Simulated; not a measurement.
Single-point calculation, with input and output: HfVS3

HfVS3 (P4/mmm, 5 atoms in the cell), computed with DFT, PBE, paw_fr, spin-orbit coupling.

The structure was made by a generator, so it may or may not be a known phase. Figures and captions count atoms from 1; the log counts them from 0 in places.

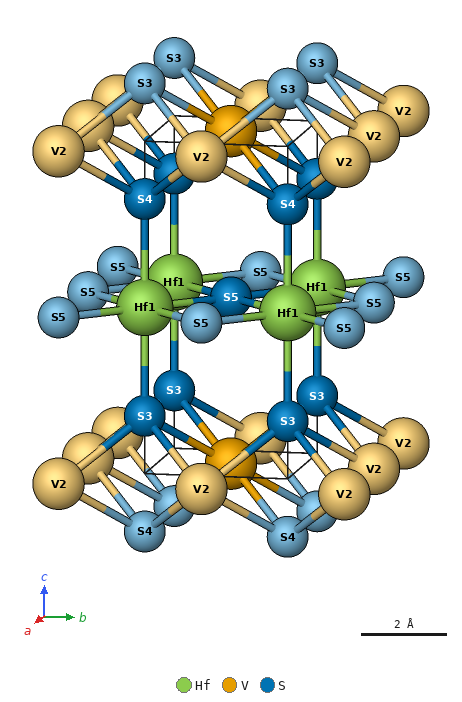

Figure 1. The structure (ball-and-stick view of the cell of the calculation, seen slightly off an axis; neighbours outside the cell are drawn fainter; atoms are numbered from 1 in the order of the input).

The input:
```yaml
crystal:
  lattice:
    - [3.4384650372, 0.0, 0.0]
    - [0.0, 3.4384650372, 0.0]
    - [0.0, 0.0, 7.9615738447]
  atoms:
    - { symbol: Hf, position: [0.0, 0.0, 0.5] }
    - { symbol: V, position: [0.5, 0.5, 0.0], spin: 2.49, spin_axis: [0, 0, 1] }
    - { symbol: S, position: [0.0, 0.0, 0.1739182376] }
    - { symbol: S, position: [0.0, 0.0, 0.8260817624] }
    - { symbol: S, position: [0.5, 0.5, 0.5] }
basis:
  ecutwfc: 420
kpoints:
  mp_grid: { grid: [12, 12, 6], shift: [0.5, 0.5, 0.5] }
hamiltonian:
  xc: pbe
  pseudopotentials: { kind: paw_fr }
scf:
  occupations: { method: gaussian, width: 0.1 }
output:
  forces: true
  eigenvalues: true
  stress: true
magnetization:
  noncollinear: true
  spin_orbit: true
```

Command:
```bash
dft run input.yaml --threads 1 --pin off --max-ram 2560MiB --backend cpu --events-out ev --progress --plain --runs-dir out
```

Output:
```
Warning: output.stress: scf.convergence.dr2_threshold = 1e-7 eV (the SCF's general default) is looser than the 5e-10 eV advised for a printed stress (1e-10 eV for each atom of the cell: 5). What an SCF threshold leaves in a stress goes as its square root, and in the free energy as the threshold itself, and one threshold admits the most on a small cell: of the crystals measured, under no hybrid functional and no lock of the moments, on runs that ended without the residual-converged pass, on stresses that held no estimate of that error, the worst erred by over 100 MPa in a component at 1e-7 eV an atom and by under 5 at 1e-10. Set scf.convergence.dr2_threshold to 5e-10 eV or tighter. The threshold is an SCF's pass mark: one that does not reach it within its budget of iterations ends unconverged, or closes short of it on a stop that the run arms, and scf.convergence.dr2_threshold's page says what that costs each kind of run
Engine: dft, x86_64-unknown-linux-gnu
Pseudopotentials: kind: paw_fr
Pseudopotential: Hf, paw_fr, valence charge 26, recommended cutoff 420 eV (normal), Hf.paw#standard-fr
Pseudopotential: V, paw_fr, valence charge 13, recommended cutoff 420 eV (normal), V.paw#standard-fr
Pseudopotential: S, paw_fr, valence charge 6, recommended cutoff 420 eV (normal), S.paw#standard-fr
Functional definition: PBE
  parameter kappa = 0.804
  parameter beta = 0.06672455060314922
  exchange = pbe_x(kappa = kappa, mu = beta*pi^2/3)
  correlation = pbe_c(beta = beta)
Crystal: 5 atoms, lattice volume = 94.130 Å³
Basis set: ecut = 420 eV, 1855 PW (Γ), exchange–correlation on 48×48×108 points (8 copies of the dense FFT grid, shifted against one another)
Bands: 70, of which v1, the nominal top of the filled ones, is band 57 counted from 1 (56 counted from 0)
Symmetry: 8 space group operations + 8 with time reversal
Magnetic group: BNS 123.345 (UNI 1005), of the structure as read, at distance tolerance 4.5e-5 Å
k-points: 63 of 864 (time reversal used)
Projection manifold: j_resolved (fully-relativistic pseudo-atomic orbitals)
Non-local potential: Hf, projectors of the file, l = 0: 3, l = 1: 4, l = 2: 4, l = 3: 6
Non-local potential: V, projectors of the file, l = 0: 3, l = 1: 4, l = 2: 6, l = 3: 2
Non-local potential: S, projectors of the file, l = 0: 2, l = 1: 4, l = 2: 4
PAW form: soft (Blöchl's): semilocal exchange-correlation on the pseudo side does not see the compensation charge
PAW one-centre angular grid: Hf, 590 points (default); XC on 64 Gauss nodes
PAW one-centre angular grid: V, 590 points (default); XC on 64 Gauss nodes
PAW one-centre angular grid: S, 110 points (default); XC on 64 Gauss nodes
Initial density: superposition of atomic densities (chi_scale 0.1, normalization cell, long waves kept (reshape's long-wave potential 0.43 eV rms))
Starting moments: Σ|m| = 2.49 μB on 1 of 5 sites
Initial wavefunctions: pseudopotential atomic-orbital guess
Functional: x = pbe(κ = 0.804, μ = 0.2195149727645171), c = pbe(β = 0.06672455060314922)
SCF iter   1: F=—  HF=-21367.291222 eV  |F-HF|=—  |Δ(HF+E_count)|=         —  Δρ=1.31e-1  dr2=8.83e1  dr2_m=2.53e0  ethr=3.10e-3  |M|=6.98e-1 ∫|m|=1.22e0 μB  |m|>n=0.0e0 m-floor=0.0e0 τ_xc=0.0e0 mc-row=0.0e0  β_m=0.30  ⟨swp⟩=5.8  Hψ=18978  notcnv=0
preconditioner: auto → Kerker (q_TF=auto, 2.509 Å⁻¹)  [metal: Δε(μ)=0.005 eV  Ē_g=10.831 eV  σ=0.100 eV  W_gap=0.03  n_scr=26 (ndim 8)  ℏωp=24.5 eV  f_vac=0.000  D(μ)=3.79/eV (n_scr^D=30)]
spin=Noncollinear: Kerker preconditioning applied to the charge; magnetization (m_x, m_y, m_z) channels mix plain (no charge-response kernel on spin).
SCF iter   2: F=—  HF=-21364.370274 eV  |F-HF|=—  |Δ(HF+E_count)|=    2.92e0  Δρ=1.20e-1  dr2=1.84e1  dr2_m=7.92e-1  ethr=3.10e-3  |M|=2.62e0 ∫|m|=3.32e0 μB  |m|>n=0.0e0 m-floor=0.0e0 τ_xc=4.0e-4 mc-row=0.0e0  β_m=1.00  ⟨swp⟩=3.0  Hψ=9563  notcnv=0  defer=246
SCF iter   3: F=—  HF=-21363.336683 eV  |F-HF|=—  |Δ(HF+E_count)|=    1.03e0  Δρ=6.56e-2  dr2=1.51e1  dr2_m=9.27e-1  ethr=3.10e-3  |M|=1.55e0 ∫|m|=2.23e0 μB  |m|>n=0.0e0 m-floor=0.0e0 τ_xc=5.2e-4 mc-row=0.0e0  β_m=0.30  ⟨swp⟩=3.1  Hψ=9644  notcnv=0  defer=302
SCF iter   4: F=—  HF=-21362.653856 eV  |F-HF|=—  |Δ(HF+E_count)|=   6.83e-1  Δρ=2.15e-2  dr2=1.93e0  dr2_m=6.66e-2  ethr=3.10e-3  |M|=2.05e0 ∫|m|=2.67e0 μB  |m|>n=0.0e0 m-floor=0.0e0 τ_xc=1.4e-3 mc-row=0.0e0  β_m=0.30  ⟨swp⟩=2.7  Hψ=5969  notcnv=0  defer=305
SCF iter   5: F=—  HF=-21362.603755 eV  |F-HF|=—  |Δ(HF+E_count)|=   5.01e-2  Δρ=2.10e-2  dr2=8.25e-1  dr2_m=5.14e-2  ethr=3.10e-3  |M|=2.50e0 ∫|m|=3.06e0 μB  |m|>n=0.0e0 m-floor=0.0e0 τ_xc=2.1e-3 mc-row=0.0e0  β_m=1.00  ⟨swp⟩=3.1  Hψ=7656  notcnv=0  defer=302
SCF iter   6: F=—  HF=-21362.576170 eV  |F-HF|=—  |Δ(HF+E_count)|=   2.76e-2  Δρ=8.01e-3  dr2=2.34e-2  dr2_m=1.38e-2  ethr=1.45e-3  |M|=2.36e0 ∫|m|=2.95e0 μB  |m|>n=0.0e0 m-floor=0.0e0 τ_xc=2.8e-3 mc-row=0.0e0  β_m=0.30  ⟨swp⟩=2.7  Hψ=5356  notcnv=0  defer=283
SCF iter   7: F=—  HF=-21362.598066 eV  |F-HF|=—  |Δ(HF+E_count)|=   2.19e-2  Δρ=7.41e-3  dr2=2.39e-2  dr2_m=1.19e-2  ethr=4.10e-5  |M|=2.33e0 ∫|m|=2.92e0 μB  |m|>n=0.0e0 m-floor=0.0e0 τ_xc=3.3e-3 mc-row=0.0e0  β_m=0.30  ⟨swp⟩=2.1  Hψ=6023  notcnv=0  defer=286
Mixer restart at iter 7: flushing history
spin-set hold released at iteration 7 (site moments contracting): the magnetisation degrees of freedom join the quasi-Newton model from the next iteration; the mixer history was flushed
SCF iter   8: F=—  HF=-21362.610813 eV  |F-HF|=—  |Δ(HF+E_count)|=   1.27e-2  Δρ=3.74e-3  dr2=5.22e-3  dr2_m=3.02e-3  ethr=4.10e-5  |M|=2.35e0 ∫|m|=2.94e0 μB  |m|>n=0.0e0 m-floor=0.0e0 τ_xc=3.8e-3 mc-row=0.0e0  β_m=0.46  ⟨swp⟩=2.0  Hψ=4937  notcnv=0  defer=286
SCF iter   9: F=—  HF=-21362.623076 eV  |F-HF|=—  |Δ(HF+E_count)|=   1.23e-2  Δρ=3.89e-3  dr2=1.68e-2  dr2_m=3.27e-3  ethr=9.16e-6  |M|=2.33e0 ∫|m|=2.90e0 μB  |m|>n=0.0e0 m-floor=0.0e0 τ_xc=4.5e-3 mc-row=0.0e0  β_m=0.53  ⟨swp⟩=2.0  Hψ=7899  notcnv=0  defer=285
SCF iter  10: F=—  HF=-21362.626972 eV  |F-HF|=—  |Δ(HF+E_count)|=   3.90e-3  Δρ=1.02e-3  dr2=3.11e-3  dr2_m=1.46e-4  ethr=9.16e-6  |M|=2.34e0 ∫|m|=2.90e0 μB  |m|>n=0.0e0 m-floor=0.0e0 τ_xc=5.4e-3 mc-row=0.0e0  β_m=0.68  ⟨swp⟩=2.0  Hψ=7718  notcnv=0  defer=285
SCF iter  11: F=—  HF=-21362.627002 eV  |F-HF|=—  |Δ(HF+E_count)|=   2.97e-5  Δρ=5.15e-4  dr2=8.80e-4  dr2_m=2.84e-5  ethr=5.46e-6  |M|=2.34e0 ∫|m|=2.90e0 μB  |m|>n=0.0e0 m-floor=0.0e0 τ_xc=5.9e-3 mc-row=0.0e0  β_m=0.63  ⟨swp⟩=1.3  Hψ=4516  notcnv=0  defer=279
SCF iter  12: F=—  HF=-21362.626967 eV  |F-HF|=—  |Δ(HF+E_count)|=   3.45e-5  Δρ=1.72e-4  dr2=6.19e-5  dr2_m=1.03e-6  ethr=1.54e-6  |M|=2.35e0 ∫|m|=2.90e0 μB  |m|>n=0.0e0 m-floor=0.0e0 τ_xc=6.1e-3 mc-row=0.0e0  β_m=0.62  ⟨swp⟩=2.0  Hψ=5627  notcnv=0  defer=279
SCF iter  13: F=—  HF=-21362.626996 eV  |F-HF|=—  |Δ(HF+E_count)|=   2.83e-5  Δρ=9.38e-5  dr2=1.12e-5  dr2_m=1.14e-6  ethr=1.09e-7  |M|=2.35e0 ∫|m|=2.90e0 μB  |m|>n=0.0e0 m-floor=0.0e0 τ_xc=6.2e-3 mc-row=0.0e0  β_m=0.79  ⟨swp⟩=2.0  Hψ=6667  notcnv=0  defer=290
SCF iter  14: F=—  HF=-21362.626998 eV  |F-HF|=—  |Δ(HF+E_count)|=   2.60e-6  Δρ=3.51e-5  dr2=2.30e-6  dr2_m=3.84e-8  ethr=1.96e-8  |M|=2.35e0 ∫|m|=2.90e0 μB  |m|>n=0.0e0 m-floor=0.0e0 τ_xc=6.3e-3 mc-row=0.0e0  β_m=0.85  ⟨swp⟩=2.0  Hψ=7610  notcnv=0  defer=288
SCF iter  15: F=—  HF=-21362.626998 eV  |F-HF|=—  |Δ(HF+E_count)|=   3.43e-7  Δρ=1.67e-5  dr2=3.72e-7  dr2_m=6.02e-8  ethr=4.03e-9  |M|=2.35e0 ∫|m|=2.90e0 μB  |m|>n=0.0e0 m-floor=0.0e0 τ_xc=6.3e-3 mc-row=0.0e0  β_m=0.92  ⟨swp⟩=2.0  Hψ=7529  notcnv=0  defer=288
SCF iter  16: F=—  HF=-21362.626999 eV  |F-HF|=—  |Δ(HF+E_count)|=   9.82e-8  Δρ=1.76e-5  dr2=6.54e-7  dr2_m=5.04e-8  ethr=1.75e-10  |M|=2.35e0 ∫|m|=2.90e0 μB  |m|>n=0.0e0 m-floor=0.0e0 τ_xc=6.3e-3 mc-row=0.0e0  β_m=0.87  ⟨swp⟩=10.7  Hψ=18387  notcnv=0
iter 17 met the thresholds in force, and the SCF goes on: an eigenvalue changes by 1.25 meV, over its tolerance of 0.50 meV (output.eigenvalues, Limitations)
SCF iter  17: F=-21362.626998 eV  HF=-21362.626999 eV  |F-HF|=4.22e-8  |Δ(HF+E_count)|=   2.62e-8  Δρ=5.78e-6  dr2=4.90e-8  dr2_m=2.35e-9  ethr=1.75e-10  |M|=2.35e0 ∫|m|=2.90e0 μB  |m|>n=0.0e0 m-floor=0.0e0 τ_xc=6.2e-3 mc-row=0.0e0  β_m=0.74  ⟨swp⟩=3.0  Hψ=14107  notcnv=0
SCF iter  18: F=-21362.626999 eV  HF=-21362.626999 eV  |F-HF|=3.64e-10  |Δ(HF+E_count)|=   2.55e-9  Δρ=9.53e-7  dr2=1.51e-9  dr2_m=2.81e-11  ethr=8.60e-11  |M|=2.35e0 ∫|m|=2.90e0 μB  |m|>n=0.0e0 m-floor=0.0e0 τ_xc=6.2e-3 mc-row=0.0e0  ⟨swp⟩=2.0  Hψ=12174  notcnv=0
SCF 1 converged in 18 iterations: F = -21362.626999 eV  dr2 = 1.51e-9
  greatest PAW one-centre occupation: 0.999 electrons in one spin orbital (limit 2), on the V atom at site 1 (counted from 0), in its partial waves of l = 0
```

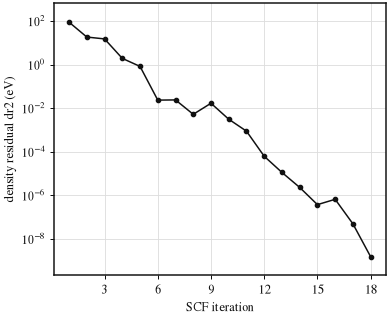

Figure 2. Convergence of the self-consistent field: density residual dr2 against the SCF iteration. The residual comes down, with one marked jump up, by a factor of about 3, at step 9.

```
SCF converged after 18 iterations
an eigenvalue changed by more than its tolerance at an iteration that met the thresholds in force, so the SCF went on 1 time: the last check found none over its tolerance
Magnetization: |M| = 2.3471 μB,  M = (-0.0000, +0.0000, +2.3471) μB
Absolute magnetization: 2.8993 μB (∫|m|, with the PAW one-centre terms)
  site 0: m = (+0.0000, -0.0000, +0.0296) μB, |m| = 0.0296 μB  (R = 1.00 Å)
  site 1: m = (-0.0000, -0.0000, +2.2511) μB, |m| = 2.2511 μB  (R = 1.15 Å)
  site 2: m = (-0.0000, -0.0000, -0.1219) μB, |m| = 0.1219 μB  (R = 1.07 Å)
  site 3: m = (+0.0000, +0.0000, -0.1219) μB, |m| = 0.1219 μB  (R = 1.07 Å)
  site 4: m = (+0.0000, -0.0000, +0.0023) μB, |m| = 0.0023 μB  (R = 1.00 Å)
Free energy (F): -21362.626999 eV
Harris-Foulkes:  -21362.626999 eV  (|F-HF|=3.64e-10)
Internal energy: -21362.612650 eV  (E = F + TS)
E sigma→0 (E₀):  -21362.619824 eV
Entropy (-TS):   -0.014348 eV (-2.870 meV/atom)
Fermi energy:    11.625223 eV
--- Per-component energies (eV) ---
  E_band       = -339.734427
  E_kinetic    = 1078.550289
  E_local      = -8983.465389  (includes V_loc(G=0)·N_el)
  E_nonlocal   = -1201.074456
  E_hartree    = 4125.436439
  E_xc         = -720.448578
  E_vxc        = -692.493048  (∫ρ·V_xc dr)
  E_paw        = -9862.250114  (= ΣΔE_a)
  E_vpaw       = 1207.874293  (= ΣTr[D̂ρ^β])
  E_aug_tail   = 0.000275  (compensation charges beyond the density's cutoff)
  E_ewald      = -5799.361116
  E_smearing   = -0.014348  (= −TS)
  E_closure    = -0.000000  (closes the sum)
  Σ components = -21362.626999   (vs F -21362.626999, Δ=0.00e0)
--- Forces (eV/Å), atoms counted from 1 ---
  atom   1  Hf    -0.00000000     0.00000000     0.00000000
  atom   2  V     -0.00000000     0.00000000     0.00000000
  atom   3  S      0.00000000     0.00000000     0.01188972
  atom   4  S      0.00000000     0.00000000    -0.01188972
  atom   5  S      0.00000000    -0.00000000     0.00000000
  max |Σ_I F_I| component: 3.43e-18 eV/Å
--- Stress (GPa, compression-positive) ---
       -0.097778       0.000000       0.000000
        0.000000      -0.097778       0.000000
        0.000000       0.000000      -0.149268
  P = ⅓ Tr σ = -0.1149 GPa (-1.149 kbar)
--- Band table (eV; the first three rows and the last of 63) ---
  k-point 0: bands = ["-53.9228", "-51.6634", "-51.0174", "-50.9978", "-28.0927", "-27.8113", "-27.4811", "-25.7487", "-25.3790", "-25.3674", "-25.3650", "-25.2740", "-17.7251", "-17.6985", "-17.6465", "-17.6299", "-3.7266", "-3.7217", "-2.1728", "-2.1044", "-1.9326", "-1.9324", "-1.8967", "-1.8950", "-1.8939", "-1.8913", "-0.9541", "-0.8311", "-0.2160", "-0.2134", "-0.1713", "-0.1664", "-0.1452", "-0.1448", "-0.1318", "-0.1289", "5.6403", "5.7486", "7.2650", "7.2652", "8.0947", "8.1075", "8.3228", "8.3352", "9.3341", "9.3529", "9.3839", "9.5367", "9.6318", "9.7237", "9.7831", "9.8341", "9.9003", "9.9591", "10.1887", "10.6212", "10.8850", "10.9811", "11.5533", "11.9817", "12.2683", "12.3540", "12.3981", "12.4733", "12.9273", "13.1279", "13.1489", "13.3092", "14.1214", "14.3208"]
  k-point 1: bands = ["-53.9228", "-51.6634", "-51.0174", "-50.9978", "-28.0927", "-27.8113", "-27.4811", "-25.7487", "-25.3789", "-25.3675", "-25.3650", "-25.2740", "-17.7251", "-17.6985", "-17.6465", "-17.6299", "-3.7140", "-3.7083", "-2.1930", "-2.1251", "-1.9331", "-1.9328", "-1.8950", "-1.8914", "-1.8846", "-1.8802", "-0.9747", "-0.8513", "-0.2165", "-0.2141", "-0.1713", "-0.1663", "-0.1452", "-0.1448", "-0.1377", "-0.1361", "5.6784", "5.7849", "7.5640", "7.5712", "8.0975", "8.1115", "8.3251", "8.3394", "9.3274", "9.3315", "9.3602", "9.5795", "9.5949", "9.6464", "9.6548", "9.8034", "10.0112", "10.0536", "10.0846", "10.0939", "10.1522", "10.9260", "11.5443", "11.9652", "12.3619", "12.3983", "12.4912", "12.5850", "12.9114", "13.2578", "13.3459", "13.4272", "13.8602", "14.0480"]
  k-point 2: bands = ["-53.9228", "-51.6634", "-51.0174", "-50.9978", "-28.0927", "-27.8113", "-27.4811", "-25.7487", "-25.3788", "-25.3676", "-25.3650", "-25.2740", "-17.7251", "-17.6984", "-17.6466", "-17.6299", "-3.7013", "-3.6945", "-2.2127", "-2.1447", "-1.9333", "-1.9330", "-1.8950", "-1.8914", "-1.8736", "-1.8682", "-0.9953", "-0.8717", "-0.2171", "-0.2148", "-0.1713", "-0.1663", "-0.1452", "-0.1448", "-0.1433", "-0.1427", "5.7096", "5.8144", "8.0741", "8.0845", "8.1701", "8.1926", "8.3336", "8.3540", "9.0231", "9.0292", "9.2980", "9.3263", "9.3648", "9.5528", "9.6883", "9.6934", "9.7669", "9.8338", "9.9659", "10.1074", "10.1651", "10.9328", "11.5331", "11.9493", "12.3681", "12.4134", "12.7533", "12.8566", "12.9015", "13.4400", "13.4870", "13.5012", "13.6593", "13.7007"]
  k-point 62: bands = ["-53.9185", "-51.6589", "-51.0022", "-50.9826", "-28.1212", "-27.8060", "-27.5124", "-25.7784", "-25.4371", "-25.4338", "-25.3718", "-25.3069", "-17.9844", "-17.9577", "-17.6952", "-17.6782", "-2.7926", "-2.7859", "-1.9129", "-1.9129", "-1.9020", "-1.8991", "-1.8989", "-1.8959", "-1.0764", "-0.9448", "-0.1770", "-0.1754", "-0.1734", "-0.1721", "-0.1610", "-0.1528", "-0.1504", "-0.1406", "-0.0525", "0.0862", "6.0587", "6.0753", "6.5784", "6.6030", "6.8968", "6.9395", "7.0111", "7.0452", "7.3854", "7.4267", "7.8667", "7.9535", "8.0449", "8.1373", "8.3668", "8.4289", "9.5394", "9.6224", "10.8378", "11.0834", "11.2379", "11.2767", "11.4098", "11.4472", "12.6697", "12.7392", "12.8168", "13.4115", "13.9192", "13.9688", "14.0607", "14.2588", "14.2950", "14.3555"]
```

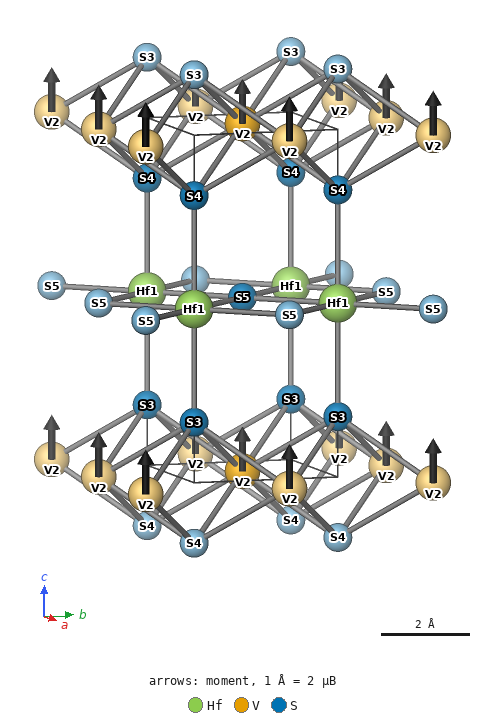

Figure 3. Magnetic moments of the sites as black arrows (ball-and-stick view of the cell of the calculation, seen slightly off an axis; neighbours outside the cell are drawn fainter; atoms are numbered from 1 in the order of the input); small moments hardly show. Site moments: V2 (2.05 μB); S3, S4 (0.09 μB). They are counted near the atoms and needn't add up to the moment of the cell.

Key numbers:

- outcome: converged
- space group (tolerance 0.01 Å): P4/mmm (123)
- electrons treated: 57
- free energy: −21362.6270 eV
- Fermi energy: 11.625 eV
- gap on the k-point mesh: none (metallic)
- net moment of the cell: 2.35 μB
- integrated absolute moment: 2.90 μB
- pressure: −0.11 GPa
- largest force (length of the vector): 0.012 eV/Å
- hardware: 1 thread of Intel Xeon (Sapphire Rapids), 32 GiB of memory available, shared host
- wall time: 2.5 min
- peak memory: 1.1 GiB

Remarks:

Settings chosen away from the usual ones: kpoints.mp_grid.shift set to [0.5, 0.5, 0.5]; hamiltonian.pseudopotentials set to {"kind": "paw_fr"}; magnetization set to {"noncollinear": true, "spin_orbit": true} (from {"spin_polarized": true}). Warnings of the run: the SCF threshold is looser than advised for the printed stress.
